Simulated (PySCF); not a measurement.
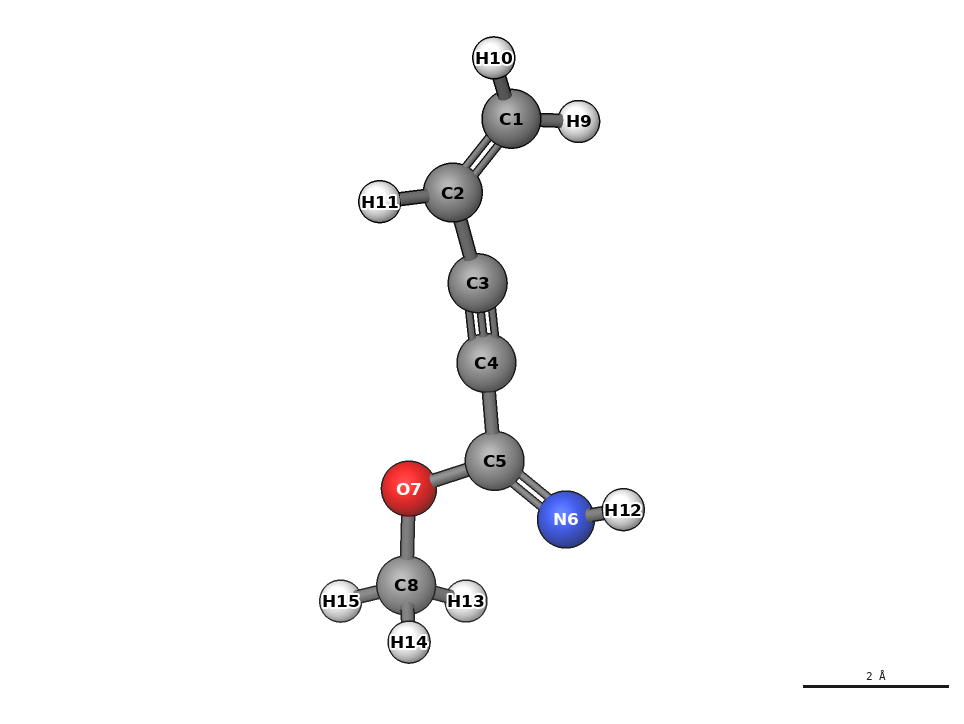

The atoms are numbered. Geometry: a frame of a GFN2-xTB molecular-dynamics simulation, not a minimum.

Which atoms are bonded, and how long are the bonds?

| bond | length (Å) | order |
| --- | --- | --- |
| C1–C2 | 1.333 | double |
| C1–H9 | 1.032 | single |
| C1–H10 | 1.086 | single |
| C2–C3 | 1.433 | single |
| C2–H11 | 1.124 | single |
| C3–C4 | 1.207 | triple |
| C4–C5 | 1.414 | single |
| C5–N6 | 1.280 | double |
| C5–O7 | 1.346 | single |
| N6–H12 | 0.963 | single |
| O7–C8 | 1.413 | single |
| C8–H13 | 1.078 | single |
| C8–H14 | 1.065 | single |
| C8–H15 | 1.124 | single |

Run time: the PBE0/pcSseg-1 NMR shielding run behind this (15 atoms in its input) took 58 s of wall time on one thread (processor not recorded).
